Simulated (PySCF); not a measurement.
## Core-level calculation, with input and output: GeN$_{2}$H$_{6}$

The run: core-level calculation of GeN$_{2}$H$_{6}$, SMILES [NH2][GeH2][NH2]. Method and program: delta-SCF UKS SCAN, pcX-2 on the ionised atom, pcseg-1 elsewhere, spin-free X2C (PySCF 2.14.0).

Figures and captions count atoms from 1; the log counts them from 0 in places.

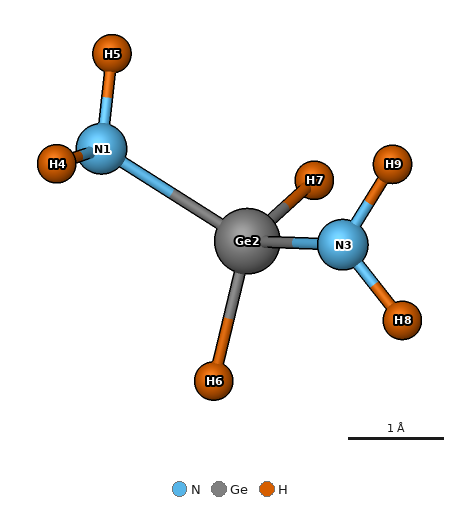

*The structure (ball-and-stick view, seen at a tilt; atoms are numbered from 1 in the order of the input). Sticks mark near contacts.*

## Results in brief

- outcome: converged
- hardware: 1 CPU thread, shared host
- wall time: 4.1 s
- peak memory: 0.39 GiB

## The input
```
{"job": {"kind": "xps"}, "charge": 0, "multiplicity": 1}
N      1.434878    -0.331921     0.402835
Ge    -0.233470     0.399719     0.227326
N     -1.509989    -0.888956    -0.082063
H      1.460655    -1.187125     0.952962
H      1.919192    -0.496440    -0.475116
H     -0.653733     1.055533     1.554159
H     -0.088798     1.452888    -0.896906
H     -2.453591    -0.624626     0.190140
H     -1.538918    -1.269438    -1.024316
```

The first line tells a small driver script what to run in PySCF; the rest is the geometry in Å.

Launch command:
```bash
OMP_NUM_THREADS=1 python <driver script> task.json out
```

## What the program printed
```
ground state, core basis on atom 0 (N), 116 functions
  cycle   1  E = -2207.00966793  |g| = 6.35e-01
  cycle   2  E = -2206.82553276  |g| = 1.09e+00
  cycle   3  E = -2207.09519149  |g| = 7.04e-02
  cycle   4  E = -2207.09647794  |g| = 2.66e-02
  cycle   5  E = -2207.09656718  |g| = 1.71e-02
  cycle   6  E = -2207.09663802  |g| = 2.99e-03
  cycle   7  E = -2207.09663548  |g| = 6.19e-04
  cycle   8  E = -2207.09663380  |g| = 1.38e-04
  E(ground) = -2207.23161631 Eh
hole in N 1s of atom 0
  cycle   1  E = -2191.53179293  |g| = 1.86e+00
  cycle   2  E = -2190.49372701  |g| = 2.22e+00
  cycle   3  E = -2192.07017723  |g| = 6.09e-01
  cycle   4  E = -2192.13507767  |g| = 4.52e-01
  cycle   5  E = -2192.23243009  |g| = 8.60e-02
  cycle   6  E = -2192.23577837  |g| = 1.06e-02
  cycle   7  E = -2192.23585140  |g| = 3.84e-03
  cycle   8  E = -2192.23585891  |g| = 1.34e-03
  cycle   9  E = -2192.23586221  |g| = 5.46e-04
  cycle  10  E = -2192.23586078  |g| = 1.31e-04
  E(ion) = -2192.37081041 Eh   <S^2> = 0.7658   hole on atom = 1.000   binding energy = 404.383 eV
```

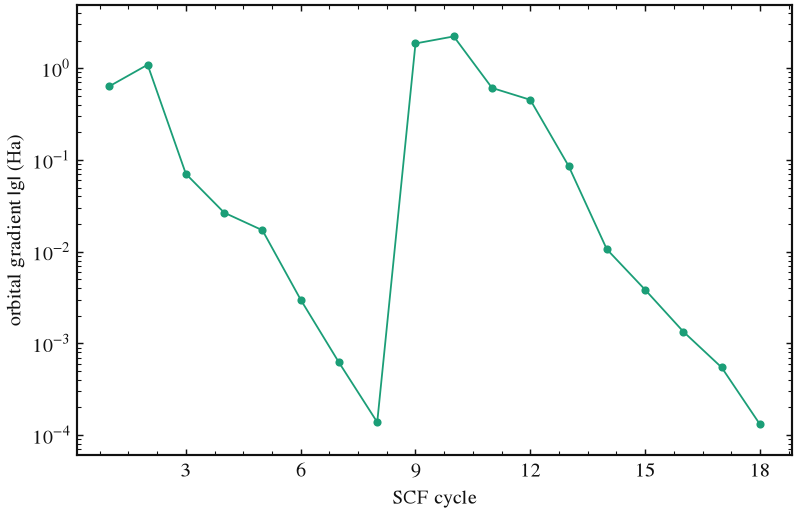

*Convergence of the self-consistent field: orbital gradient |g| against the SCF cycle.*

All cycles printed in the log are drawn one after another.

Hardware: one thread of Intel Xeon Platinum 8259CL. The machine was shared with other jobs.
